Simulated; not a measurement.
# AsBH6O: the cost of one run

All numbers below are computed with an electronic-structure code (RKS B3LYP-D4/def2-SVP).

## 1. Starting point

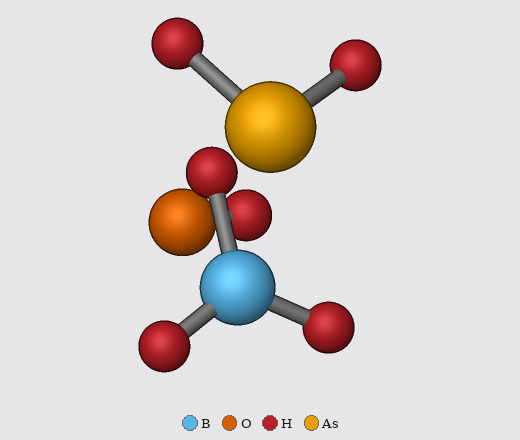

The starting structure, seen from a free direction (boron blue, oxygen orange, hydrogen red, arsenic amber).

As a file:

```xyz
9

B    -0.5827    0.3042   -0.7610
O     1.1314    0.6488   -0.8273
H    -0.8122   -0.6066   -1.4677
H    -1.1473    1.3185   -0.9163
H     0.4599    0.2353    0.1778
As   -0.8738   -0.4571    1.4658
H     1.5445   -0.1163   -1.2325
H     0.2081    0.3107    2.1958
H     0.0721   -1.6377    1.3653
```

## 2. Pulling towards end A

Springs on the bonds that form and break draw the guess towards this end; the thresholds are loose.

The input, input.yaml:

```yaml
crystal:
  periodic: [false, false, false]
  atoms:
    - { symbol: B, position_ang: [-0.5827, 0.3042, -0.761] }
    - { symbol: O, position_ang: [1.1314, 0.6488, -0.8273] }
    - { symbol: H, position_ang: [-0.8122, -0.6066, -1.4677] }
    - { symbol: H, position_ang: [-1.1473, 1.3185, -0.9163] }
    - { symbol: H, position_ang: [0.4599, 0.2353, 0.1778] }
    - { symbol: As, position_ang: [-0.8738, -0.4571, 1.4658] }
    - { symbol: H, position_ang: [1.5445, -0.1163, -1.2325] }
    - { symbol: H, position_ang: [0.2081, 0.3107, 2.1958] }
    - { symbol: H, position_ang: [0.0721, -1.6377, 1.3653] }
basis:
  gaussian: { orbitals: def2-SVP }
hamiltonian:
  xc: b3lyp
  dispersion: d4
relax:
  f_tol: 0.15
  max_steps: 25
  restrain:
    - { distance: [0, 5], at: 3.33, k: 30.0 }
    - { distance: [4, 1], at: 2.27, k: 30.0 }
    - { distance: [0, 1], at: 1.5, k: 30.0 }
    - { distance: [4, 5], at: 1.5, k: 30.0 }
output:
  orbitals: {}
```

Run with:

```sh
dft run input.yaml --threads 2 --pin off --max-ram 3072MiB --backend cpu --events-out ev --progress --plain --runs-dir out
```

What time and memory should one allow on 2 threads of Arm Neoverse V2, shared host?

About 24 s, with a peak of 0.17 GiB.
